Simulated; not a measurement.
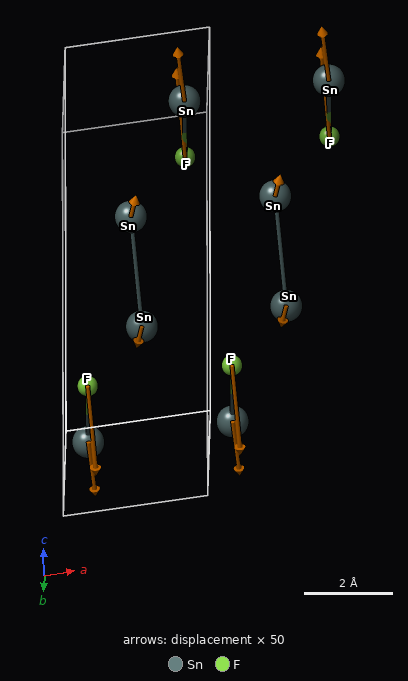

This is a relaxation of a crystal of Sn₂F (a generated structure, set up in P-1). The starting structure is drawn; orange arrows show the displacements (the part carried along by the change of the cell is left out), magnified 50 times.

The picture is a ball-and-stick view of the cell of the calculation, repeated 2 × 1 × 1 with one cell outlined, seen from a free direction.

These are results of DFT PBE, scalar-relativistic, plane waves, PAW, not measurements.

Input file:
```yaml
crystal:
  lattice:
    - [3.3314735442, -0.0076776501, 0.015629773]
    - [0.0057442969, 4.56163848, 0.0746185125]
    - [1.6251012824, 1.3309275238, 10.2402546301]
  atoms:
    - { symbol: Sn, position: [0.1718433025, 0.8765279292, 0.1563474695] }
    - { symbol: Sn, position: [0.4569770893, 0.2224836525, 0.5841637889] }
    - { symbol: Sn, position: [0.8281566975, 0.1234720708, 0.8436525305] }
    - { symbol: Sn, position: [0.5430229107, 0.7775163475, 0.4158362111] }
    - { symbol: F, position: [0.8424010548, 0.6543405261, 0.8143309637] }
    - { symbol: F, position: [0.1575989452, 0.3456594739, 0.1856690363] }
basis:
  ecutwfc: 420
kpoints:
  mp_grid: { grid: [12, 8, 4] }
hamiltonian:
  xc: pbe
scf:
  occupations: { method: fermi_dirac, width: 0.15 }
output:
  forces: true
  stress: true
  eigenvalues: true
relax:
  adjacent_minimum: "off"
  f_tol: 0.001
  max_steps: 60
  cell: { stress_tol: 0.01 }
```

Run as
```bash
dft run input.yaml --threads 1 --pin off --max-ram 2560MiB --backend cpu --events-out ev --progress --plain --runs-dir out
```

### Which element moves most?

Fluorine: up to 0.050 Å, against 0.031 Å for tin.

### What did the optimiser do to the structure, and how much energy did it gain?

The largest moves relative to the cell, 0.050 Å, are those of F5 and F6. F5 goes roughly along [−1 −3 1]. By element the largest moves are F 0.050 Å, Sn 0.031 Å. The volume changes by −0.1 %, with a 3.332 → 3.327 Å (−0.1 %), b 4.562 → 4.552 Å (−0.2 %), c 10.453 → 10.502 Å (+0.5 %), α 81.7° → 81.1°. Near-neighbour distances that change, for instance: Sn1–F6 2.397 → 2.371 Å, Sn1–F6 (another image) 2.205 → 2.217 Å, Sn2–Sn4 2.855 → 2.861 Å. The space group stays P-1 (No. 2). Over 8 accepted moves (11 points after the start) the energy falls by 1.3 meV per cell of the calculation. The largest force component goes from 0.042 to 0.00032 eV/Å. The pressure goes from 0.05 to 0.00 GPa. The line search rejected the trial step at point 1 of the run. At 2 points the geometry stayed and the basis and grid were re-selected for the new cell (energy shift of 0.1 meV per cell of the calculation at most each time). The run took 19 min on 1 thread of Arm Neoverse V1, with other jobs on the host, peak memory 1 GiB.

Limits of the set-up: layers or molecules are held without a dispersion correction, so their spacing is unreliable.
